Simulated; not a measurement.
**Single-point calculation of Cu32BeO16 (charge +2) (part 1 of 2)**

System: Cu32BeO16 (defect cell, 49 atoms in the cell, total charge +2).
Method: DFT, HSE06, PAW, plane waves (unnamed code).

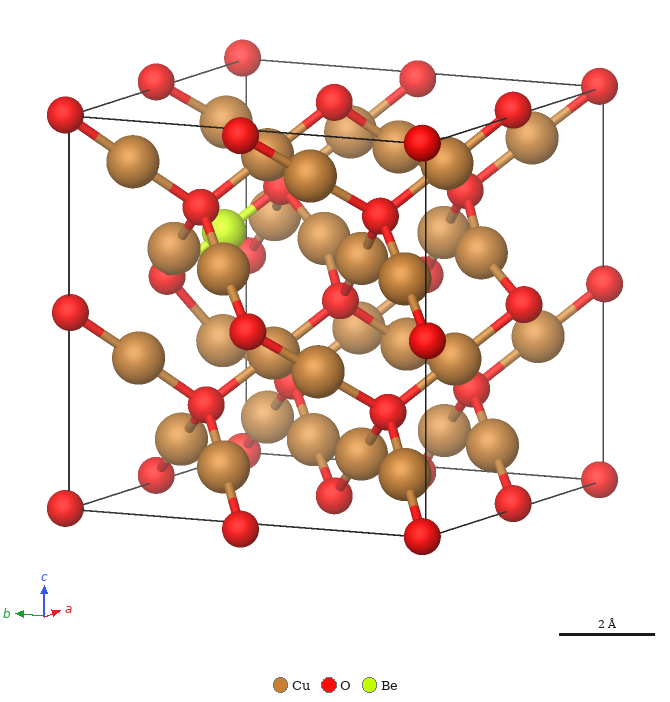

The input geometry (ball-and-stick view of the cell of the calculation, seen at an oblique angle).

### Summary

| quantity | value |
| --- | --- |
| outcome | converged |
| electrons treated | 704 |
| free energy | −221146.7333 eV |
| Fermi energy | 11.486 eV |
| largest force (length of the vector) | 0.723 eV/Å |
| hardware | 8 threads of Arm Neoverse-V1, 16 GiB of memory available, shared host |
| wall time | 9.9 min (CPU time 77 min) |
| peak memory | 5.2 GiB |

### Remarks

Warnings of the run: the gap may close elsewhere in the zone. The k-point mesh is coarse for a cell of this size, so the results may not be converged.

### Input file
```yaml
crystal:
  lattice:
    - [8.444739, 0.000000, 0.000000]
    - [0.000000, 8.444739, 0.000000]
    - [0.000000, 0.000000, 8.444739]
  atoms:
    - { symbol: Cu, position: [0.130928, 0.123670, 0.132318] }
    - { symbol: Cu, position: [0.134526, 0.125921, 0.628919] }
    - { symbol: Cu, position: [0.116398, 0.624647, 0.117819] }
    - { symbol: Cu, position: [0.114182, 0.623878, 0.620999] }
    - { symbol: Cu, position: [0.627222, 0.125046, 0.135096] }
    - { symbol: Cu, position: [0.622116, 0.153924, 0.622650] }
    - { symbol: Cu, position: [0.619982, 0.623058, 0.114546] }
    - { symbol: Cu, position: [0.626315, 0.596276, 0.626939] }
    - { symbol: Cu, position: [0.374421, 0.366822, 0.131737] }
    - { symbol: Cu, position: [0.374098, 0.365764, 0.628975] }
    - { symbol: Cu, position: [0.373456, 0.870288, 0.133496] }
    - { symbol: Cu, position: [0.346929, 0.877932, 0.621819] }
    - { symbol: Cu, position: [0.872548, 0.381612, 0.118305] }
    - { symbol: Cu, position: [0.874905, 0.383980, 0.621258] }
    - { symbol: Cu, position: [0.874278, 0.877852, 0.116538] }
    - { symbol: Cu, position: [0.901826, 0.871391, 0.627724] }
    - { symbol: Cu, position: [0.388834, 0.111957, 0.389344] }
    - { symbol: Cu, position: [0.372770, 0.126378, 0.888071] }
    - { symbol: Cu, position: [0.370267, 0.610565, 0.371201] }
    - { symbol: Cu, position: [0.360708, 0.622883, 0.876146] }
    - { symbol: Cu, position: [0.887298, 0.126162, 0.373670] }
    - { symbol: Cu, position: [0.877537, 0.138319, 0.878809] }
    - { symbol: Cu, position: [0.875207, 0.622510, 0.361518] }
    - { symbol: Cu, position: [0.859632, 0.637444, 0.860719] }
    - { symbol: Cu, position: [0.130924, 0.367160, 0.376010] }
    - { symbol: Cu, position: [0.117354, 0.382092, 0.874409] }
    - { symbol: Cu, position: [0.132582, 0.870801, 0.374564] }
    - { symbol: Cu, position: [0.115360, 0.878210, 0.875352] }
    - { symbol: Cu, position: [0.627967, 0.365200, 0.374438] }
    - { symbol: Cu, position: [0.620176, 0.383568, 0.875560] }
    - { symbol: Cu, position: [0.620905, 0.877314, 0.347673] }
    - { symbol: Cu, position: [0.626941, 0.870839, 0.902624] }
    - { symbol: O, position: [0.000159, 0.010161, 0.001479] }
    - { symbol: O, position: [0.013966, 0.002846, 0.497870] }
    - { symbol: O, position: [0.985094, 0.512002, 0.986754] }
    - { symbol: O, position: [0.999477, 0.498686, 0.487222] }
    - { symbol: O, position: [0.496464, 0.002050, 0.014246] }
    - { symbol: O, position: [0.517690, 0.982176, 0.518360] }
    - { symbol: O, position: [0.485790, 0.498012, 0.999983] }
    - { symbol: O, position: [0.494964, 0.485304, 0.495372] }
    - { symbol: O, position: [0.262104, 0.236324, 0.263524] }
    - { symbol: O, position: [0.249154, 0.251232, 0.762771] }
    - { symbol: O, position: [0.247208, 0.738304, 0.248501] }
    - { symbol: O, position: [0.234696, 0.746962, 0.751947] }
    - { symbol: O, position: [0.761368, 0.249972, 0.249658] }
    - { symbol: O, position: [0.753818, 0.264292, 0.754488] }
    - { symbol: O, position: [0.750791, 0.746152, 0.235297] }
    - { symbol: O, position: [0.730938, 0.767239, 0.731534] }
    - { symbol: Be, position: [0.624817, 0.875873, 0.625514] }
  symmetry: { detect: false }
kpoints:
  mp_grid: { grid: [1, 1, 1], shift: [0.25, 0.25, 0.25] }
hamiltonian:
  xc: hse06
total_charge: 2
scf:
  occupations: { method: fermi_dirac, width: 0.01 }
output:
  forces: true
  eigenvalues: true
  populations: true
  charged_corrections: { epsilon: 7.5 }
  eigenstates: { kpoints: [[0.25, 0.25, 0.25]], e_range: [-6.0, 6.0], localisation: true }
```

Run as:
```bash
dft run in.yaml --threads 8 --pin off --max-ram 15200MiB --runs-dir r --events-out ev --progress --plain
```

### Log
```
Pseudopotentials: kind: paw
Functional definition: HSE06
  parameter a = 0.25
  parameter omega = 0.11/bohr
  exchange = pbe_x - a*pbe_x_sr(omega) + a*exact_x_sr(omega)
  correlation = pbe_c
Crystal: 49 atoms, lattice volume = 602.225 Å³
Basis set: ecut = 420 eV, 11753 PW (Γ), exchange–correlation on 120×120×120 points (8 copies of the dense FFT grid, shifted against one another)
Bands: 423, of which v1, the nominal top of the filled ones, is band 352 counted from 1 (351 counted from 0)
Symmetry: 1 space group operations
k-points: 1
Non-local potential: Cu, projectors of the file, l = 0: 3, l = 1: 2, l = 2: 3, l = 3: 1
Non-local potential: O, projectors of the file, l = 0: 2, l = 1: 2, l = 2: 1
Non-local potential: Be, projectors of the file, l = 0: 2, l = 1: 2, l = 2: 1
PAW form: soft (Blöchl's): semilocal exchange-correlation on the pseudo side does not see the compensation charge
PAW frozen core: Cu, regenerated for the run's functional, and the local potential with it (the file was generated under x = pbe(κ = 0.804, μ = 0.2195149727645171), c = pbe(β = 0.06672455060314922))
PAW frozen core: O, regenerated for the run's functional, and the local potential with it (the file was generated under x = pbe(κ = 0.804, μ = 0.2195149727645171), c = pbe(β = 0.06672455060314922))
PAW frozen core: Be, regenerated for the run's functional, and the local potential with it (the file was generated under x = pbe(κ = 0.804, μ = 0.2195149727645171), c = pbe(β = 0.06672455060314922))
PAW one-centre angular grid: Cu, 590 points (default); XC on 64 Gauss nodes
PAW one-centre angular grid: O, 110 points (default); XC on 96 Gauss nodes
PAW one-centre angular grid: Be, 110 points (default); XC on 64 Gauss nodes
Initial density: superposition of atomic densities (neutral atoms scaled as one to the charged cell's electrons: chi_scale 0, normalization atom), corrected by the library's trained network
Initial wavefunctions: pseudopotential atomic-orbital guess
Functional: x = pbe(κ = 0.804, μ = 0.2195149727645171), c = pbe(β = 0.06672455060314922), warm-up for x = pbe(κ = 0.804, μ = 0.2195149727645171) + 0.25 (exact − pbe) at short range (hse, ω = 0.20786987370883472 Å⁻¹), c = pbe(β = 0.06672455060314922); HSE06 as pw.x's `hse` composes it (authors' and Libxc's form: `xc: wpbeh`)
SCF iter   1: F=—  HF=-221180.529726 eV  |F-HF|=—  |Δ(HF+E_count)|=         —  Δρ=4.64e-2  dr2=8.58e0  ethr=1.77e-3  ⟨swp⟩=18.0  Hψ=1920  notcnv=0
preconditioner: auto → none  [insulator: Δε(μ)=0.963 eV  Ē_g=10.306 eV  σ=0.010 eV  W_gap=1.00  n_scr=250 (ndim 8)  ℏωp=32.0 eV  f_vac=0.017  D(μ)=0.00/eV (n_scr^D=0)]
SCF iter   2: F=—  HF=-221183.342496 eV  |F-HF|=—  |Δ(HF+E_count)|=    2.81e0  Δρ=7.85e-2  dr2=3.02e1  ethr=1.22e-3  ⟨swp⟩=5.0  Hψ=1367  notcnv=0  recentre
SCF iter   3: F=—  HF=-221179.100137 eV  |F-HF|=—  |Δ(HF+E_count)|=    4.24e0  Δρ=1.65e-2  dr2=1.96e0  ethr=1.22e-3  ⟨swp⟩=5.0  Hψ=1112  notcnv=0
iter 4 solved again at ethr=1.62e-5 eV; its pass at ethr=2.78e-4 eV (dr2=1.14e-1 eV) is discarded
SCF iter   4: F=—  HF=-221178.836048 eV  |F-HF|=—  |Δ(HF+E_count)|=   2.64e-1  Δρ=4.12e-3  dr2=1.08e-1  ethr=1.62e-5  ⟨swp⟩=9.0  Hψ=1810  notcnv=0  defer=1
SCF iter   5: F=—  HF=-221178.858491 eV  |F-HF|=—  |Δ(HF+E_count)|=   2.24e-2  Δρ=4.41e-3  dr2=1.68e-1  ethr=1.54e-5  ⟨swp⟩=6.0  Hψ=1179  notcnv=0
SCF iter   6: F=—  HF=-221178.855452 eV  |F-HF|=—  |Δ(HF+E_count)|=   3.04e-3  Δρ=3.98e-3  dr2=9.52e-2  ethr=1.54e-5  ⟨swp⟩=4.0  Hψ=908  notcnv=0
SCF iter   7: F=—  HF=-221178.851167 eV  |F-HF|=—  |Δ(HF+E_count)|=   4.29e-3  Δρ=2.42e-3  dr2=2.66e-2  ethr=1.35e-5  ⟨swp⟩=5.0  Hψ=907  notcnv=0
SCF iter   8: F=—  HF=-221178.857819 eV  |F-HF|=—  |Δ(HF+E_count)|=   6.65e-3  Δρ=1.96e-3  dr2=2.65e-2  ethr=3.78e-6  ⟨swp⟩=5.0  Hψ=1110  notcnv=0
SCF iter   9: F=—  HF=-221178.856843 eV  |F-HF|=—  |Δ(HF+E_count)|=   9.75e-4  Δρ=1.37e-3  dr2=1.46e-2  ethr=3.76e-6  ⟨swp⟩=3.0  Hψ=854  notcnv=0
SCF iter  10: F=—  HF=-221178.855027 eV  |F-HF|=—  |Δ(HF+E_count)|=   1.82e-3  Δρ=2.75e-4  dr2=3.98e-4  ethr=2.08e-6  ⟨swp⟩=5.0  Hψ=902  notcnv=0
SCF iter  11: F=—  HF=-221178.855040 eV  |F-HF|=—  |Δ(HF+E_count)|=   1.31e-5  Δρ=1.16e-4  dr2=6.31e-5  ethr=5.65e-8  ⟨swp⟩=4.0  Hψ=967  notcnv=0
SCF iter  12: F=-221178.855024 eV  HF=-221178.855034 eV  |F-HF|=9.72e-6  |Δ(HF+E_count)|=   6.09e-6  Δρ=5.21e-5  dr2=1.29e-5  ethr=8.96e-9  ⟨swp⟩=2.0  Hψ=775  notcnv=0
SCF 1 stopped early in 12 iterations: F = -221178.855024 eV  dr2 = 1.29e-5
  greatest PAW one-centre occupation: 1.000 electrons in one spin orbital (limit 2), on the Cu atom at site 23 (counted from 0), in its partial waves of l = 0
Initial density: handed on by an earlier stage of this run
Initial wavefunctions: those handed on with the density
Functional: x = pbe(κ = 0.804, μ = 0.2195149727645171) + 0.25 (exact − pbe) at short range (hse, ω = 0.20786987370883472 Å⁻¹), c = pbe(β = 0.06672455060314922); HSE06 as pw.x's `hse` composes it (authors' and Libxc's form: `xc: wpbeh`)
Exchange kernel: α = 0.2500, screened, ω = 0.2079 Å⁻¹, Wigner–Seitz truncation, v(0) = 812.3253 eV·Å³, q-mesh 1×1×1, nearest image of the exchange supercell L = 8.44 Å, pair-density grid 45×45×45, without the augmentation charges, whose exchange is taken in its separable form (sized by the pseudopotential files, 60×60×60 at the most), smooth part of the exchange summed in real space on grids 42×48
Frozen-core exchange: fock
SCF iter   1: F=—  HF=-221149.066857 eV  |F-HF|=—  |Δ(HF+E_count)|=         —  Δρ=5.76e-2  dr2=1.41e1  ethr=1.83e-8  ⟨swp⟩=11.0  Hψ=2425  notcnv=0
preconditioner: auto → none  [insulator: Δε(μ)=2.235 eV  Ē_g=12.682 eV  σ=0.010 eV  W_gap=1.00  n_scr=250 (ndim 8)  ℏωp=32.0 eV  f_vac=0.020  D(μ)=0.00/eV (n_scr^D=0)]
SCF iter   2: F=—  HF=-221149.829056 eV  |F-HF|=—  |Δ(HF+E_count)|=   7.62e-1  Δρ=5.64e-2  dr2=1.31e1  ethr=1.83e-8  ⟨swp⟩=6.0  Hψ=2219  notcnv=0
SCF iter   3: F=—  HF=-221146.337636 eV  |F-HF|=—  |Δ(HF+E_count)|=    3.49e0  Δρ=1.05e-2  dr2=6.09e-1  ethr=1.83e-8  ⟨swp⟩=6.0  Hψ=2208  notcnv=0
SCF iter   4: F=—  HF=-221146.863585 eV  |F-HF|=—  |Δ(HF+E_count)|=   5.26e-1  Δρ=1.23e-2  dr2=7.04e-1  ethr=1.83e-8  ⟨swp⟩=5.0  Hψ=1912  notcnv=0
SCF iter   5: F=—  HF=-221146.748331 eV  |F-HF|=—  |Δ(HF+E_count)|=   1.15e-1  Δρ=5.57e-3  dr2=1.79e-1  ethr=1.83e-8  ⟨swp⟩=5.0  Hψ=1904  notcnv=0
SCF iter  11: F=-221146.733111 eV  HF=-221146.733152 eV  |F-HF|=4.11e-5  |Δ(HF+E_count)|=   4.75e-5  Δρ=9.18e-5  dr2=3.91e-5  ethr=1.83e-8  ⟨swp⟩=5.0  Hψ=960  notcnv=0  defer=3
SCF 2 stopped early in 11 iterations: F = -221146.733111 eV  dr2 = 3.91e-5
  Residual-converged pass: ⟨swp⟩=4.0  Hψ=1164  notcnv=0  max |occ|·‖R‖ = 6.1e-6 eV (tolerance 6.7e-6 eV)  dr2=3.90e-5  dr2_onsite=1.28e-5  max |Δocc| = 0.0e0
  greatest PAW one-centre occupation: 1.000 electrons in one spin orbital (limit 2), on the Cu atom at site 23 (counted from 0), in its partial waves of l = 1
hybrid outer 1: dexx = +5.508e-1 eV, tail = 2.14e-3 eV
```
